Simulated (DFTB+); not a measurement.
# Single-point calculation of CH₅AlS

The run: single-point calculation of CH₅AlS (AlH2(SMe)). Method and program: GFN2-xTB, R-SCC, dispersion built in (DFTB+ 25.1).

The geometry comes from this level: GFN2-xTB.

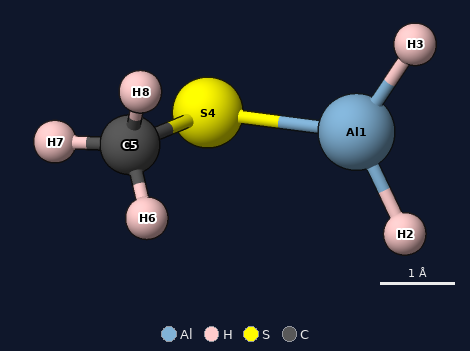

**Figure 1.** The structure (ball-and-stick view, seen at a tilt; atoms are numbered from 1 in the order of the input). Sticks mark near contacts. Bond lengths as drawn: Al–H 1.54 Å, Al–S 2.19 Å, C–H 1.08 to 1.09 Å and C–S 1.85 Å.

Input (dftb_in.hsd):
```
Geometry = GenFormat {
  <<< "start.gen"
}
Hamiltonian = xTB {
  Method = "GFN2-xTB"
  SCCTolerance = 1e-07
  Filling = Fermi {
    Temperature [K] = 300
  }
}
Options = {
  WriteResultsTag = Yes
}
ParserOptions = {
  ParserVersion = 14
}
```

File start.gen:
```
8 C
Al H S C
   1  1      0.658690      1.222840     -1.063900
   2  2      2.196830      1.209960     -1.025640
   3  2     -0.057820      2.582300     -1.130220
   4  3     -0.477270     -0.645380     -1.004360
   5  4     -0.560570     -1.025390      0.803810
   6  2      0.438490     -1.084330      1.223620
   7  2     -1.051480     -1.989960      0.880350
   8  2     -1.146870     -0.270040      1.316340
```

Launched with:
```bash
dftb+ > dftb.out
```

Log:
```
|  DFTB+ development version (commit: a23bfb2)

Reading input file 'dftb_in.hsd'
Parser version: 14

--------------------------------------------------------------------------------

Processed input in HSD format written to 'dftb_pin.hsd'

Starting initialization...
--------------------------------------------------------------------------------
OpenMP threads:              1
Chosen random seed:          486186397
Current stacksize:           unlimited
Mode:                        Static calculation
Self consistent charges:     Yes
SCC-tolerance:                 0.100000E-06
Max. scc iterations:                    100
Shell resolved Hubbard:      Yes
Spin polarisation:           No
Nr. of up electrons:             9.000000
Nr. of down electrons:           9.000000
Periodic boundaries:         No
Electronic solver:           Relatively robust
Mixer:                       Broyden mixer
Mixing parameter:                  0.200000
Nr. of chrg. vec. in memory:            100
Max. SCC-cycles:                        100
tblite library version:      0.3.0
-> parametrization:          GFN2-xTB
-> repulsion:                Yes
-> dispersion:               Yes
-> halogen bonding:          No
-> electrostatics:           Yes
   -> isotropic:             Yes
   -> anisotropic:           Yes
   -> third-order:           Yes
Electronic temperature:              0.950045E-03 H      0.258520E-01 eV
Initial charges:             Set automatically (system chrg:   0.000E+00)
Included shells:            Al:  s, p, d
                             H:  s
                             S:  s, p, d
                             C:  s, p
Extra options:
                             Mulliken analysis

--------------------------------------------------------------------------------

***  Geometry step: 0

 iSCC Total electronic   Diff electronic      SCC error
    1   -0.89769624E+01    0.00000000E+00    0.38902121E+01
    2   -0.90541665E+01   -0.89769624E+01    0.39468195E+01
    3   -0.90900152E+01   -0.77204063E-01    0.31351821E+01
    4   -0.90930579E+01   -0.35848680E-01    0.41982112E+00
    5   -0.90833690E+01   -0.30427343E-02    0.23896695E+00
    6   -0.90973948E+01    0.96889259E-02    0.16224150E+00
    7   -0.90969132E+01   -0.14025843E-01    0.59207087E-01
    8   -0.90985553E+01    0.48166043E-03    0.31892007E-01
    9   -0.90985555E+01   -0.16420990E-02    0.24389638E-01
   10   -0.90986731E+01   -0.24128052E-06    0.66504516E-02
   11   -0.90986313E+01   -0.11761786E-03    0.24928369E-02
   12   -0.90986377E+01    0.41848987E-04    0.16821779E-02
   13   -0.90986488E+01   -0.63953976E-05    0.75951476E-03
   14   -0.90986506E+01   -0.11107682E-04    0.13098534E-03
   15   -0.90986510E+01   -0.17933989E-05    0.26721928E-04
   16   -0.90986505E+01   -0.43568998E-06    0.27728762E-04
   17   -0.90986508E+01    0.47210184E-06    0.12307734E-04
   18   -0.90986507E+01   -0.29348997E-06    0.22088207E-05
   19   -0.90986507E+01    0.98102637E-07    0.20635992E-05
   20   -0.90986507E+01    0.59929235E-08    0.56348763E-06
   21   -0.90986507E+01    0.69219475E-08    0.41634826E-06
   22   -0.90986507E+01    0.93590913E-09    0.31681205E-07

Total Energy:                       -9.0194299377 H         -245.4312 eV
Extrapolated to 0K:                 -9.0194299377 H         -245.4312 eV
Total Mermin free energy:           -9.0194299377 H         -245.4312 eV
Force related energy:               -9.0194299377 H         -245.4312 eV

--------------------------------------------------------------------------------
--------------------------------------------------------------------------------
SCC                                    +       0.01 ( 88.2%)       0.01 ( 87.5%)
--------------------------------------------------------------------------------
Missing                                +       0.00 ( 11.8%)       0.00 ( 12.5%)
Total                                  =       0.01 (100.0%)       0.02 (100.0%)
--------------------------------------------------------------------------------
```

File detailed.out:
```
Fermi distribution function

Calculation with static geometry

********************************************************************************
 iSCC Total electronic   Diff electronic      SCC error
   22   -0.90986507E+01    0.93590913E-09    0.31681205E-07
********************************************************************************

 Total charge:    -0.00000000

 Atomic gross charges (e)
 Atom           Charge
    1       0.41312858
    2      -0.15098118
    3      -0.14889559
    4      -0.25642246
    5      -0.04461222
    6       0.05570377
    7       0.07734026
    8       0.05473885

Nr. of electrons (up):     18.00000000
Atom populations (up)
 Atom       Population
    1       2.58687142
    2       1.15098118
    3       1.14889559
    4       6.25642246
    5       4.04461222
    6       0.94429623
    7       0.92265974
    8       0.94526115

l-shell populations (up)
 Atom Sh.   l       Population
    1   1   0       1.15042102
    1   2   1       0.78352573
    1   3   2       0.65292467
    2   1   0       1.15098118
    3   1   0       1.14889559
    4   1   0       1.94108687
    4   2   1       4.30245465
    4   3   2       0.01288093
    5   1   0       1.04536194
    5   2   1       2.99925028
    6   1   0       0.94429623
    7   1   0       0.92265974
    8   1   0       0.94526115

Orbital populations (up)
 Atom Sh.   l   m       Population  Label
    1   1   0   0       1.15042102  s
    1   2   1  -1       0.33714680  p_y
    1   2   1   0       0.01387708  p_z
    1   2   1   1       0.43250185  p_x
    1   3   2  -2       0.03482640  d_xy
    1   3   2  -1       0.02115230  d_yz
    1   3   2   0       0.04798224  d_z2
    1   3   2   1       0.36961599  d_xz
    1   3   2   2       0.17934775  d_x2-y2
    2   1   0   0       1.15098118  s
    3   1   0   0       1.14889559  s
    4   1   0   0       1.94108687  s
    4   2   1  -1       1.53376612  p_y
    4   2   1   0       1.11236342  p_z
    4   2   1   1       1.65632511  p_x
    4   3   2  -2       0.00574677  d_xy
    4   3   2  -1       0.00477168  d_yz
    4   3   2   0       0.00750647  d_z2
    4   3   2   1      -0.00283362  d_xz
    4   3   2   2      -0.00231036  d_x2-y2
    5   1   0   0       1.04536194  s
    5   2   1  -1       1.05549483  p_y
    5   2   1   0       0.89344758  p_z
    5   2   1   1       1.05030786  p_x
    6   1   0   0       0.94429623  s
    7   1   0   0       0.92265974  s
    8   1   0   0       0.94526115  s

Fermi level:                        -0.3143622733 H           -8.5542 eV
Band energy:                        -9.1202904132 H         -248.1757 eV
TS:                                  0.0000000000 H            0.0000 eV
Band free energy (E-TS):            -9.1202904132 H         -248.1757 eV
Extrapolated E(0K):                 -9.1202904132 H         -248.1757 eV
Input / Output electrons (q):     18.0000000000     18.0000000000

Energy H0:                          -9.1317399303 H         -248.4873 eV
Energy SCC:                          0.0330892265 H            0.9004 eV
Total Electronic energy:            -9.0986507038 H         -247.5869 eV
Repulsive energy:                    0.0832167594 H            2.2644 eV
Total energy:                       -9.0194299377 H         -245.4312 eV
Extrapolated to 0:                  -9.0194299377 H         -245.4312 eV
Total Mermin free energy:           -9.0194299377 H         -245.4312 eV
Force related energy:               -9.0194299377 H         -245.4312 eV

Non-constrained calculation

SCC converged

Dipole moment:    0.12797063    0.10481673    0.79568668 au
Dipole moment:    0.32526892    0.26641757    2.02243397 Debye
```

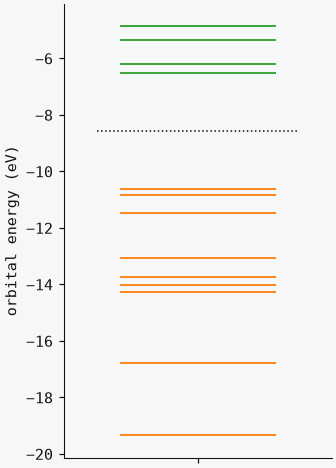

**Figure 2.** Orbital energies near the frontier; the dotted line parts filled from empty levels, and levels within 0.02 eV of each other stand side by side. Highest filled −10.60 eV, lowest empty −6.50 eV, 4.10 eV apart.

Results in brief:

| quantity | value |
| --- | --- |
| outcome | converged |
| total energy | −9.019430 hartree |
| basis functions | 27 |
| HOMO | −10.60 eV |
| LUMO | −6.50 eV |
| dipole moment | 2.07 D |
| hardware | 1 thread of Intel Xeon (Granite Rapids), 160 GiB of memory available, shared host |
| peak memory | 0.071 GiB |

Settings chosen away from the usual ones: scf_conv.

Cost: the DFTB+ run behind this (8 atoms in its input) took 0.06 s (wall time) on one thread of Intel Xeon 6975P-C (Granite Rapids). The machine was shared with other jobs, which can slow a run.
